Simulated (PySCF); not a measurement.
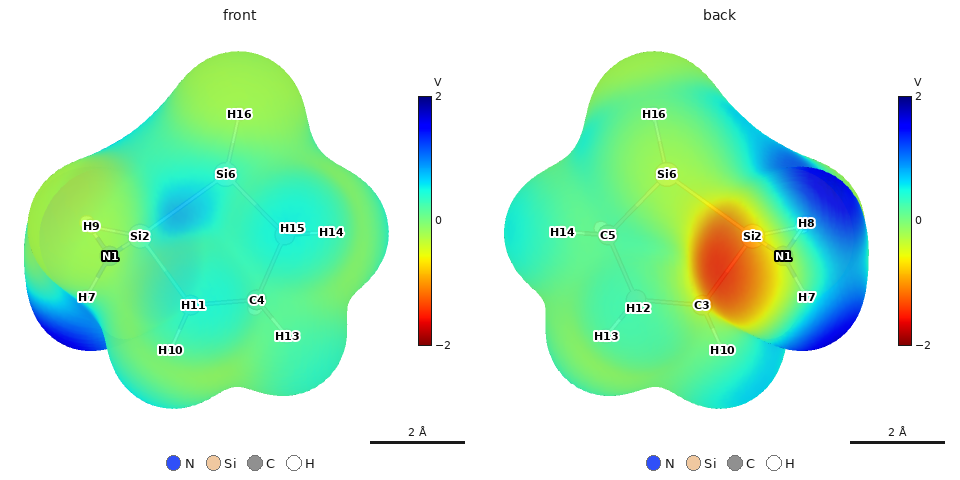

Figure. C₃H₁₀NSi₂ (doublet). The molecular electrostatic potential painted on the density surface at 0.002 e/bohr³, seen from the front and from behind; red is negative and blue positive.

Geometry: GFN2-xTB.

Theory: PySCF 2.14.0, density-fitted response routines, UKS B3LYP, pcH-1 on C H N Si, non-relativistic, mean-field spin-orbit, GIAO.

```xyz
16

N     2.1819   -0.6978    0.9345
Si    1.3566    0.3124   -0.2053
C    -0.0433   -0.7315   -0.9839
C    -1.2913   -0.6814   -0.1047
C    -1.6739    0.7554    0.2510
Si   -0.1138    1.5837    1.0017
H     2.5232   -1.5922    0.6190
H     2.8694   -0.2750    1.5364
H     2.2358    0.7613   -1.3121
H     0.2513   -1.7703   -1.1349
H    -0.2875   -0.3279   -1.9688
H    -1.0972   -1.2356    0.8178
H    -2.1256   -1.1786   -0.6125
H    -2.5385    0.7543    0.9156
H    -1.9787    1.2850   -0.6563
H    -0.2760    3.0472    0.8910
```

> Where is the surface potential most negative and most positive?

The most negative region (about −1.4 V) lies over N1, the most positive (about +1.6 V) over H7 and H8. N1 is a likely acceptor of a hydrogen bond.

The PySCF run behind this (16 atoms in its input) took 77 s on one thread of Arm Neoverse V1, with a peak memory of 0.97 GiB. The host was shared with other jobs.
